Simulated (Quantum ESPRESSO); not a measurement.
# Band extrema and thermoelectric coefficients of Cu3TeF (invented, antiperovskite type), part 5 of 6

Wanted: the gap, valleys, effective masses and constant-relaxation-time transport of Cu3TeF (invented, antiperovskite type).

Quantum ESPRESSO 7.5; DFT PBEsol, scalar-relativistic, plane waves, GBRV ultrasoft pseudopotentials.

So far, gap on the ground-state mesh (eV): step 3 (relaxation) 1.90. The relaxed cell has a = 4.801 Å (conventional setting).

## Step 6: Bands along a path

The levels are followed along a path through the zone.

A path through the symmetry points, for the eye.

File bands.in:

```
 &control
  verbosity = 'high'
    calculation='bands',
    prefix='x',
    outdir='./tmp',
    pseudo_dir='./pseudo',
 /
 &system
  nbnd = 46
    ibrav=0,
    nat=5,
    ntyp=3,
    ecutwfc=45.0,
    ecutrho=270.0,
    occupations='smearing',
    smearing='mv',
    degauss=0.02,
 /
 &electrons
  diago_full_acc = .true.
  diago_thr_init = 1.0d-9
    conv_thr=1.0d-12,
    mixing_beta=0.7,
    electron_maxstep=100,
 /
ATOMIC_SPECIES
 F      18.9984  F.upf
 Te    127.6000  Te.upf
 Cu     63.5460  Cu.upf
CELL_PARAMETERS angstrom
     4.801431268    0.000000000    0.000000000
     0.000000000    4.801431268    0.000000000
     0.000000000    0.000000000    4.801431268
ATOMIC_POSITIONS crystal
 F      0.000000000   0.000000000   0.000000000
 Te     0.500000000   0.500000000   0.500000000
 Cu     0.500000000   0.500000000   0.000000000
 Cu     0.500000000   0.000000000   0.500000000
 Cu     0.000000000   0.500000000   0.500000000
K_POINTS crystal
 50
   0.000000000  0.000000000  0.000000000 1
   0.000000000  0.062500000  0.000000000 1
   0.000000000  0.125000000  0.000000000 1
   0.000000000  0.187500000  0.000000000 1
   0.000000000  0.250000000  0.000000000 1
   0.000000000  0.312500000  0.000000000 1
   0.000000000  0.375000000  0.000000000 1
   0.000000000  0.437500000  0.000000000 1
      [... 42 more points cut here ...]
```

Command:

```sh
$ OMP_NUM_THREADS=1 mpirun -n 4 pw.x -nk 4 -in bands.in > bands.out
```

What it wrote:

```text
[banner, memory and clock lines left out]
Program PWSCF v.7.5

     Atomic positions and unit cell read from directory:
     ./tmp/x.save/

     Message from routine setup:
     using ibrav=0 with symmetry is DISCOURAGED, use correct ibrav instead

     G-vector sticks info

     bravais-lattice index     =            0
     lattice parameter (alat)  =       9.0734  a.u.
     unit-cell volume          =     746.9796 (a.u.)^3
     number of atoms/cell      =            5
     number of atomic types    =            3
     number of electrons       =        70.00
     number of Kohn-Sham states=           46
     kinetic-energy cutoff     =      45.0000  Ry
     charge density cutoff     =     270.0000  Ry
     Exchange-correlation= SLA  PW   PSX  PSC
                           (   1   4  10   8   0   0   0)

     celldm(1)=   9.073390  celldm(2)=   0.000000  celldm(3)=   0.000000
     celldm(4)=   0.000000  celldm(5)=   0.000000  celldm(6)=   0.000000

     crystal axes: (cart. coord. in units of alat)
               a(1) = (   1.000000   0.000000   0.000000 )
               a(2) = (   0.000000   1.000000   0.000000 )
               a(3) = (   0.000000   0.000000   1.000000 )

     reciprocal axes: (cart. coord. in units 2 pi/alat)
               b(1) = (  1.000000  0.000000  0.000000 )
               b(2) = (  0.000000  1.000000  0.000000 )
               b(3) = (  0.000000  0.000000  1.000000 )

     PseudoPot. # 1 for F  read from file:
     ./pseudo/F.upf
     Pseudo is Ultrasoft, Zval =  7.0
     Using radial grid of  799 points,  4 beta functions with:
                l(1) =   0
                l(2) =   0
                l(3) =   1
                l(4) =   1
     Q(r) pseudized with  8 coefficients,  rinner =    0.950   0.950   0.950

     PseudoPot. # 2 for Te read from file:
     ./pseudo/Te.upf
     Pseudo is Ultrasoft + core correction, Zval =  6.0
     Using radial grid of  891 points,  5 beta functions with:
                l(1) =   0
                l(2) =   0
                l(3) =   1
                l(4) =   1
                l(5) =   2
     Q(r) pseudized with  6 coefficients,  rinner =    1.800   1.800   1.800
                                                       1.800   1.800

     PseudoPot. # 3 for Cu read from file:
     ./pseudo/Cu.upf
     Pseudo is Ultrasoft + core correction, Zval = 19.0
     Using radial grid of  867 points,  6 beta functions with:
                l(1) =   0
                l(2) =   0
                l(3) =   1
                l(4) =   1
                l(5) =   2
                l(6) =   2
     Q(r) pseudized with  8 coefficients,  rinner =    1.150   1.150   1.150
                                                       1.150   1.150

     atomic species   valence    mass     pseudopotential
     F                 7.00    18.99840     F ( 1.00)
     Te                6.00   127.60000     Te( 1.00)
     Cu               19.00    63.54600     Cu( 1.00)

     48 Sym. Ops., with inversion, found

   Cartesian axes

     site n.     atom                  positions (alat units)
         1        F      tau(   1) = (   0.0000000   0.0000000   0.0000000  )
         2        Te     tau(   2) = (   0.5000000   0.5000000   0.5000000  )
         3        Cu     tau(   3) = (   0.5000000   0.5000000   0.0000000  )
         4        Cu     tau(   4) = (   0.5000000   0.0000000   0.5000000  )
         5        Cu     tau(   5) = (   0.0000000   0.5000000   0.5000000  )

   Crystallographic axes

     site n.     atom                  positions (cryst. coord.)
         1        F      tau(   1) = (  0.0000000  0.0000000  0.0000000  )
         2        Te     tau(   2) = (  0.5000000  0.5000000  0.5000000  )
         3        Cu     tau(   3) = (  0.5000000  0.5000000  0.0000000  )
         4        Cu     tau(   4) = (  0.5000000  0.0000000  0.5000000  )
         5        Cu     tau(   5) = (  0.0000000  0.5000000  0.5000000  )

     number of k points=    50  Marzari-Vanderbilt smearing, width (Ry)=  0.0200
                       cart. coord. in units 2pi/alat
        k(    1) = (   0.0000000   0.0000000   0.0000000), wk =   0.0400000
        k(    2) = (   0.0000000   0.0625000   0.0000000), wk =   0.0400000
        k(    3) = (   0.0000000   0.1250000   0.0000000), wk =   0.0400000
        k(    4) = (   0.0000000   0.1875000   0.0000000), wk =   0.0400000
        k(    5) = (   0.0000000   0.2500000   0.0000000), wk =   0.0400000
        k(    6) = (   0.0000000   0.3125000   0.0000000), wk =   0.0400000
        [...]

                       cryst. coord.
        k(    1) = (   0.0000000   0.0000000   0.0000000), wk =   0.0400000
        k(    2) = (   0.0000000   0.0625000   0.0000000), wk =   0.0400000
        k(    3) = (   0.0000000   0.1250000   0.0000000), wk =   0.0400000
        k(    4) = (   0.0000000   0.1875000   0.0000000), wk =   0.0400000
        k(    5) = (   0.0000000   0.2500000   0.0000000), wk =   0.0400000
        k(    6) = (   0.0000000   0.3125000   0.0000000), wk =   0.0400000
        [...]

     Dense  grid:    56019 G-vectors     FFT dimensions: (  48,  48,  48)

     Smooth grid:    30551 G-vectors     FFT dimensions: (  40,  40,  40)

     Dynamical RAM for                 wfc:       2.67 MB

     Dynamical RAM for     wfc (w. buffer):       2.67 MB

     Dynamical RAM for           str. fact:       2.56 MB

     Dynamical RAM for           local pot:       0.00 MB

     Dynamical RAM for          nlocal pot:       4.36 MB

     Dynamical RAM for                qrad:       3.96 MB

     Dynamical RAM for          rho,v,vnew:       5.10 MB

     Dynamical RAM for           G-vectors:       3.44 MB

     Dynamical RAM for          h,s,v(r/c):       0.39 MB

     Dynamical RAM for          <psi|beta>:       0.05 MB

     Dynamical RAM for                 psi:       5.35 MB

     Dynamical RAM for                hpsi:       5.35 MB

     Dynamical RAM for                spsi:       5.35 MB

     Dynamical RAM for      wfcinit/wfcrot:       5.39 MB

     Dynamical RAM for           addusdens:      41.03 MB

     The potential is recalculated from file :
     ./tmp/x.save/charge-density

     Starting wfcs are   47 randomized atomic wfcs

     Band Structure Calculation
     Davidson diagonalization with overlap

     Computing kpt #:     1  of    13 on this pool

     Computing kpt #:     2  of    13 on this pool

     Computing kpt #:     3  of    13 on this pool

     Computing kpt #:     4  of    13 on this pool

     Computing kpt #:     5  of    13 on this pool

     Computing kpt #:     6  of    13 on this pool

     Computing kpt #:     7  of    13 on this pool

     Computing kpt #:     8  of    13 on this pool

     Computing kpt #:     9  of    13 on this pool

     Computing kpt #:    10  of    13 on this pool

     Computing kpt #:    11  of    13 on this pool

     Computing kpt #:    12  of    13 on this pool

     Computing kpt #:    13  of    13 on this pool

     ethr =  1.00E-09,  avg # of iterations = 37.2

     End of band structure calculation

          k = 0.0000 0.0000 0.0000 (  3791 PWs)   bands (ev):

  -106.1259-106.1257-106.1257 -63.9124 -63.9124 -63.9124 -63.6165 -63.6165
   -63.6165 -63.6163 -63.6163 -63.6163 -14.0898  -7.8319   1.4886   1.4886
     1.4886   2.5789   2.5789   2.5789   2.7841   2.7841   2.8285   3.2214
     3.2214   3.4429   3.4429   3.4429   3.5513   3.5513   3.5513   3.7336
     4.2103   4.2103   4.2103   6.5698   6.5698   6.8245  12.4965  12.4965
    12.4965  12.8488  12.8488  12.8488  14.2369  14.2369

          k = 0.0000 0.0625 0.0000 (  3831 PWs)   bands (ev):

  -106.1259-106.1257-106.1257 -63.9125 -63.9125 -63.9124 -63.6165 -63.6165
   -63.6165 -63.6163 -63.6163 -63.6163 -14.0897  -7.8230   1.3282   1.4724
     1.4724   2.5798   2.5969   2.5969   2.7848   2.8302   2.8781   3.2205
     3.2269   3.4428   3.4515   3.4515   3.5482   3.5482   3.5504   3.7303
     4.2119   4.2147   4.2147   6.5767   6.6252   6.9070  12.3681  12.3681
    12.4338  12.7187  12.7222  12.7222  14.2466  14.5490

          k = 0.0000 0.1250 0.0000 (  3823 PWs)   bands (ev):

  -106.1259-106.1257-106.1257 -63.9125 -63.9125 -63.9124 -63.6165 -63.6165
   -63.6165 -63.6163 -63.6163 -63.6163 -14.0894  -7.7974   0.9683   1.4293
     1.4293   2.5827   2.6442   2.6442   2.7869   2.8341   3.0463   3.2248
     3.2432   3.4428   3.4761   3.4761   3.5421   3.5421   3.5478   3.7212
     4.2164   4.2268   4.2268   6.5968   6.7006   7.2318  11.9558  11.9558
    12.2674  12.3994  12.6500  12.6500  14.2756  15.2068

          k = 0.0000 0.1875 0.0000 (  3823 PWs)   bands (ev):

  -106.1259-106.1257-106.1257 -63.9125 -63.9125 -63.9123 -63.6165 -63.6165
   -63.6165 -63.6163 -63.6163 -63.6163 -14.0890  -7.7582   0.5548   1.3715
     1.3715   2.5869   2.7047   2.7047   2.7898   2.8364   3.1529   3.2654
     3.2692   3.4428   3.4983   3.4983   3.5440   3.5539   3.5539   3.7062
     4.2224   4.2431   4.2431   6.6284   6.7591   7.7960  11.4825  11.4825
    12.0079  12.0465  12.6268  12.6268  14.3210  15.9963

     [... levels at further points cut ...]
          k = 0.5000 0.5000 0.0000 (  3836 PWs)   bands (ev):

  -106.1258-106.1258-106.1257 -63.9133 -63.9125 -63.9107 -63.6171 -63.6164
   -63.6164 -63.6164 -63.6164 -63.6157 -14.0851  -7.3024  -0.7228  -0.7228
     0.9368   2.9404   2.9404   2.9413   2.9413   3.1532   3.2016   3.2401
     3.2784   3.2784   3.4742   3.5087   3.6304   3.7444   3.7444   4.3754
     4.3813   4.6683   4.6683   6.5945   6.6770  10.0693  10.0693  11.4033
    11.4033  12.4064  13.1382  13.1382  14.0802  16.3576

     XML data file, pseudopotentials, collected wavefunctions
```

The job ended after 28 s (4 MPI ranks of Arm Neoverse V1, shared host; peak memory 0.1 GiB).

Electronic bands along the path, in eV, zero at the Fermi or highest occupied level of the dense run; v1 is the highest filled band, c1 the lowest empty one:

```csv
point,v4,v3,v2,v1,c1,c2,c3,c4
Γ,-2.11,-1.63,-1.63,-1.63,0.73,0.73,0.98,6.66
X,-2.00,-1.60,-1.56,-1.56,0.95,1.12,4.35,4.35
M,-1.46,-1.46,-1.17,-1.17,0.76,0.84,4.23,4.23
Γ,-2.11,-1.63,-1.63,-1.63,0.73,0.73,0.98,6.66
R,-2.06,-1.46,-1.46,-1.46,1.68,1.68,1.68,6.63
X,-2.00,-1.60,-1.56,-1.56,0.95,1.12,4.35,4.35
jump to R,-2.06,-1.46,-1.46,-1.46,1.68,1.68,1.68,6.63
M,-1.46,-1.46,-1.17,-1.17,0.76,0.84,4.23,4.23
```

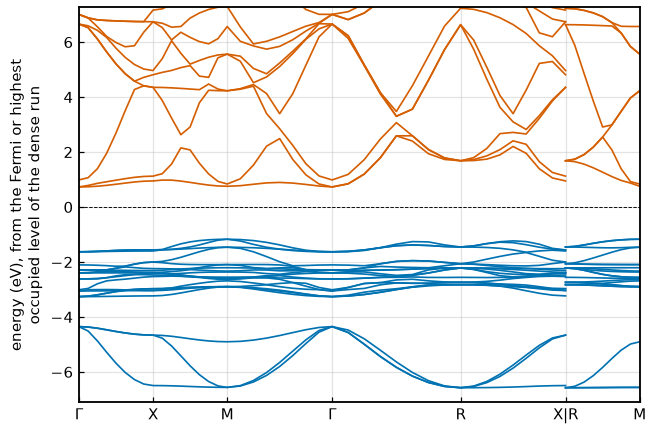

Electronic bands along the path; lines of filled and empty bands in two colours.

On this path the gap is indirect, 1.90 eV, with the valence top at M and the conduction bottom at Γ. The least direct gap is 1.93 eV.

[end of part 5 of 6]

[Launcher and loader lines and one remark on files are left out of these logs.]

[Logs are printed without paths, hosts, clocks, repeated set-up lines and the standing remarks that a program may print on its own settings, such as how far it seeks lower states.]

[Hosts, paths, dates, database ids (printed as entryN), source tags and the programs' standing remarks are cut or masked in the printed files.]
